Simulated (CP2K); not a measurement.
# CH3ClF2OSi (SMILES O[Si](F)(F)CCl) at GFN2-xTB

What is the energy difference between two shapes of CH3ClF2OSi at GFN2-xTB? 

The calculation is run with CP2K 2026.2.

2 further runs of the same task are left out: 2 set aside as unsound or not needed.

**1. Starting point**

The species is CH3ClF2OSi (9 atoms), meant as a singlet with charge 0. As SMILES, `O[Si](F)(F)CCl`. The shape is that of a GFN2-xTB optimisation. This is one conformer, not always the lowest.

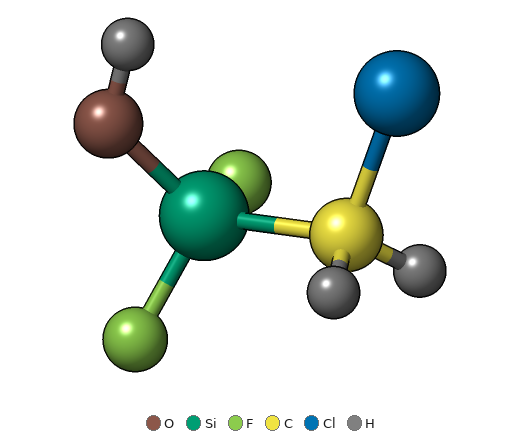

Viewed from a chosen angle; oxygen brown, silicon teal, fluorine green, carbon yellow, chlorine blue, hydrogen grey.

**2. Energy and gradient at GFN2-xTB**

File molecule.inp:

```
&global
   project_name molecule
   run_type ENERGY_FORCE
   print_level MEDIUM
&end global

&force_eval
   method Quickstep
   &dft
      &qs
         method XTB
         eps_default 1.0E-10
         &xtb
            gfn_type TBLITE
            &tblite
               method GFN2
            &end tblite
            check_atomic_charges F
         &end xtb
      &end qs
      ! no periodic images
      &poisson
         periodic NONE
         poisson_solver ANALYTIC
      &end poisson
      ! self-consistent field
      &scf
         scf_guess ATOMIC
         eps_scf 1.0E-06
         max_scf 150
         added_mos 8
         &diagonalization
            algorithm STANDARD
         &end diagonalization
         &mixing
            method DIRECT_P_MIXING
            alpha 0.4
         &end mixing
         &smear ON
            method FERMI_DIRAC
            electronic_temperature [K] 300
         &end smear
      &end scf
      &print
         &moments
            periodic F
            reference COM
            max_moment 1
         &end moments
         &mo ON
            energies T
            occupation_numbers T
            ndigits 6
            &each
               qs_scf 0
            &end each
            add_last NUMERIC
         &end mo
         &hirshfeld OFF
         &end hirshfeld
      &end print
   &end dft
   &subsys
      &cell
         abc 19.7 19.2 20.1
         periodic NONE
      &end cell
      &coord
         O      1.712390    -0.722620    -0.141200
         Si     0.292330    -0.264310    -0.709840
         F      0.616910     0.620520    -1.988180
         F     -0.519180    -1.506950    -1.296090
         C     -0.817970     0.687910     0.495980
         Cl    -0.724950    -0.026780     2.139580
         H      1.829290    -1.174930     0.691330
         H     -0.521950     1.729580     0.599620
         H     -1.866860     0.657580     0.208800
      &end coord
      &topology
         &center_coordinates
         &end center_coordinates
      &end topology
   &end subsys
   ! extra output
   &print
      &forces ON
      &end forces
   &end print
&end force_eval
```

The run is started by

```
$ OMP_NUM_THREADS=1 cp2k.psmp -i molecule.inp > molecule.out 2>&1
```

The log of the run:

```text
CP2K| version string:                                       CP2K version 2026.2
[...]
 GLOBAL| Method name                                                        CP2K
[...]
 GLOBAL| Run type                                                   ENERGY_FORCE
[...]
                             - Atoms:                                          9
[...]
                             - Spherical basis functions:                     37
[...]
 Number of electrons:                                                         38
[...]
  *** SCF run converged in    19 steps ***
[...]
  Fermi energy:                                                -0.22321021100360
[...]
 TB_DIPOLE| Moment [Debye]          0.78656787       0.19302237       0.71405281
 TB_DIPOLE| Derivative [a.u.]       0.00000000       0.00000000       0.00000000
[...]
 ENERGY| Total FORCE_EVAL ( QS ) energy [hartree]            -23.641884124413572
 FORCES| Atomic forces [hartree/bohr]
 FORCES|   Atom     x               y               z               |f|
 FORCES|      1 -4.12939125E-05 -9.11339757E-05  2.27630474E-04   2.48648791E-04
 FORCES|      2  6.16429129E-05 -1.06414889E-04  2.65225039E-04   2.92349617E-04
 FORCES|      3 -6.60298223E-05  1.40067348E-04 -6.10491040E-05   1.66450571E-04
 FORCES|      4 -5.36556123E-05 -1.25342867E-05 -5.94722636E-05   8.10739367E-05
 FORCES|      5 -1.33425436E-05 -1.32716229E-05 -3.21689403E-05   3.72692925E-05
 FORCES|      6 -8.80702862E-06  8.37017375E-05 -1.85817649E-04   2.03989567E-04
 FORCES|      7 -2.63593579E-05  1.14426445E-04 -1.94562432E-04   2.27250450E-04
 FORCES|      8 -9.23336789E-06 -8.68800817E-05 -3.28057282E-05   9.33253421E-05
 FORCES|      9  1.57078732E-04 -2.79606749E-05  7.30206041E-05   1.75463774E-04
 FORCES| Sum     4.93040938E-17  2.73185066E-17 -9.54775538E-17
 FORCES| Total atomic force                                       1.10874514E-16
[...]
```

Wall time 0.51 s (1 thread of Arm Neoverse N1, shared host); peak memory 0.14 GiB.

**3. The distorted shape**

File qs.inp:

```
&GLOBAL
  PROJECT_NAME qs
  RUN_TYPE ENERGY_FORCE
  PRINT_LEVEL MEDIUM
&END GLOBAL

&FORCE_EVAL
  METHOD QUICKSTEP
  &DFT
    CHARGE 0
    MULTIPLICITY 1
    # Quickstep
    &QS
      METHOD XTB
      EPS_DEFAULT 1.0E-10
      &XTB
        GFN_TYPE TBLITE
        &TBLITE
          METHOD GFN2
        &END TBLITE
        CHECK_ATOMIC_CHARGES F
      &END XTB
    &END QS
    &POISSON
      PERIODIC NONE
      POISSON_SOLVER ANALYTIC
    &END POISSON
    # SCF settings
    &SCF
      SCF_GUESS ATOMIC
      EPS_SCF 1.0E-06
      MAX_SCF 150
      ADDED_MOS 8
      &DIAGONALIZATION
        ALGORITHM STANDARD
      &END DIAGONALIZATION
      &MIXING
        METHOD DIRECT_P_MIXING
        ALPHA 0.4
      &END MIXING
      &SMEAR ON
        METHOD FERMI_DIRAC
        ELECTRONIC_TEMPERATURE [K] 300
      &END SMEAR
    &END SCF
    # extra output
    &PRINT
      &MOMENTS
        PERIODIC F
        REFERENCE COM
        MAX_MOMENT 1
      &END MOMENTS
      &MO ON
        ENERGIES T
        OCCUPATION_NUMBERS T
        NDIGITS 6
        &EACH
          QS_SCF 0
        &END EACH
        ADD_LAST NUMERIC
      &END MO
      &HIRSHFELD OFF
      &END HIRSHFELD
    &END PRINT
  &END DFT
  &SUBSYS
    &CELL
      ABC [angstrom] 19.6 19.2 20.1
      PERIODIC NONE
    &END CELL
    &COORD
      O      1.714003    -0.682126    -0.045194
      Si     0.289224    -0.260497    -0.775966
      F      0.569533     0.565237    -1.994020
      F     -0.569691    -1.507714    -1.392726
      C     -0.864708     0.624729     0.495971
      Cl    -0.737561     0.025553     2.148372
      H      1.814265    -1.078349     0.716711
      H     -0.488885     1.651100     0.577578
      H     -1.800865     0.638399     0.183882
    &END COORD
    &TOPOLOGY
      &CENTER_COORDINATES
      &END CENTER_COORDINATES
    &END TOPOLOGY
  &END SUBSYS
  &PRINT
    &FORCES ON
    &END FORCES
  &END PRINT
&END FORCE_EVAL
```

The run is started by

```
$ OMP_NUM_THREADS=1 cp2k.psmp -i qs.inp > qs.out 2>&1
```

The log of the run:

```text
CP2K| version string:                                       CP2K version 2026.2
[...]
 GLOBAL| Method name                                                        CP2K
[...]
 GLOBAL| Run type                                                   ENERGY_FORCE
[...]
                             - Atoms:                                          9
[...]
                             - Spherical basis functions:                     37
[...]
 Number of electrons:                                                         38
[...]
  *** SCF run converged in    20 steps ***
[...]
  Fermi energy:                                                -0.21418134137761
[...]
 TB_DIPOLE| Moment [Debye]          0.84093844       0.54209247       0.10824268
 TB_DIPOLE| Derivative [a.u.]       0.00000000       0.00000000       0.00000000
[...]
 ENERGY| Total FORCE_EVAL ( QS ) energy [hartree]            -23.613392487641232
 FORCES| Atomic forces [hartree/bohr]
 FORCES|   Atom     x               y               z               |f|
 FORCES|      1 -3.95774740E-02  6.16149308E-02 -1.25044740E-01   1.44910190E-01
 FORCES|      2 -7.70112535E-03 -6.60592671E-02  8.69599670E-02   1.09476801E-01
 FORCES|      3  1.81491952E-02  4.44438299E-02 -6.37515194E-02   7.98054104E-02
 FORCES|      4  1.36354932E-02  1.29464374E-02  7.95994175E-03   2.04180701E-02
 FORCES|      5  9.27805870E-02  8.72635062E-03  5.68432070E-03   9.33632584E-02
 FORCES|      6 -2.02874924E-03 -8.54253269E-03  7.98604531E-03   1.18687661E-02
 FORCES|      7  1.08652044E-02 -5.39008660E-02  1.03214453E-01   1.16946908E-01
 FORCES|      8 -4.02954437E-03  1.38805915E-03 -2.48647813E-03   4.93421822E-03
 FORCES|      9 -8.20935867E-02 -6.16942072E-04 -2.05219903E-02   8.46220401E-02
 FORCES| Sum     1.80411242E-16  2.49366500E-18  1.24900090E-16
 FORCES| Total atomic force                                       2.19441261E-16
[...]
```

Run time: 0.5 s. Hardware: 1 thread of Arm Neoverse N1, shared host; peak memory 0.14 GiB.

**4. Results**

At GFN2-xTB:

| quantity | value |
| --- | --- |
| first shape: total energy | -23.64188 Eh |
| first shape: dipole moment (from atomic charges alone) | 1.08 D |
| first shape: HOMO energy | -11.47 eV |
| first shape: LUMO energy | -5.20 eV |
| first shape: HOMO–LUMO gap | 6.27 eV |
| first shape: largest force on an atom | 0.015 eV/Å |
| distorted shape: total energy | -23.61339 Eh |
| distorted shape: dipole moment (from atomic charges alone) | 1.01 D |
| distorted shape: HOMO energy | -11.30 eV |
| distorted shape: LUMO energy | -4.95 eV |
| distorted shape: HOMO–LUMO gap | 6.35 eV |
| distorted shape: largest force on an atom | 7.452 eV/Å |
| energy change with the atoms displaced | 0.775 eV |

**Reading.** With the atoms displaced the energy rises by 0.78 eV (74.8 kJ/mol). The dipole (first shape) comes from point charges on the atoms alone, without atomic dipoles, so it is partial. The dipole (distorted shape) comes from point charges on the atoms alone, without atomic dipoles, so it is partial.
